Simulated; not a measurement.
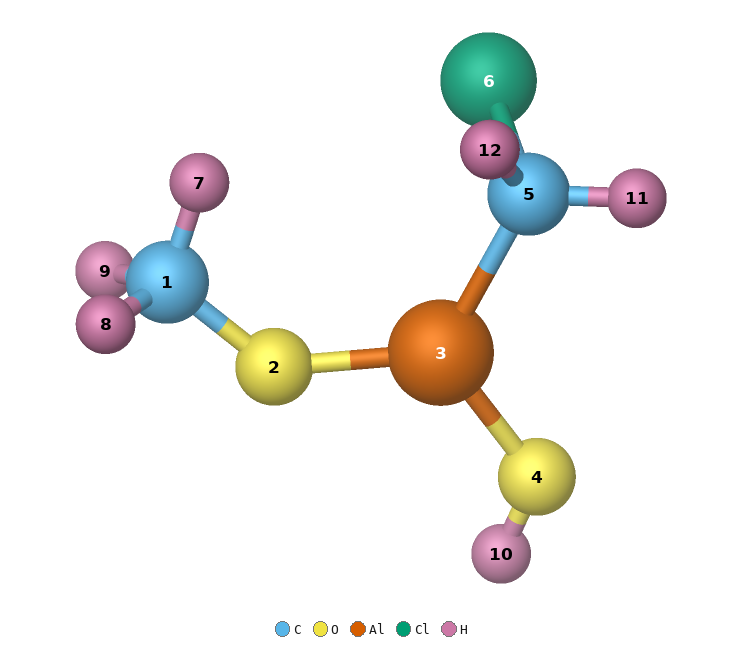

Numbered structure. Computed geometry: PBE0-D4/def2-TZVP optimisation. No frequency run is at hand to confirm it as a minimum.

List the bonds and their lengths.

```
  bond  length (Å)
 C1–O2       1.397
 C1–H7       1.097
 C1–H8       1.095
 C1–H9       1.095
O2–Al3       1.680
Al3–O4       1.689
Al3–C5       1.949
O4–H10       0.956
C5–Cl6       1.818
C5–H11       1.089
C5–H12       1.089
```

Run time: the PBE0-D4/def2-TZVP relaxation behind this took 46 s (wall time) on one NVIDIA H100 GPU, with 2 threads of AMD EPYC 7R13. Shared host and GPU; development build.
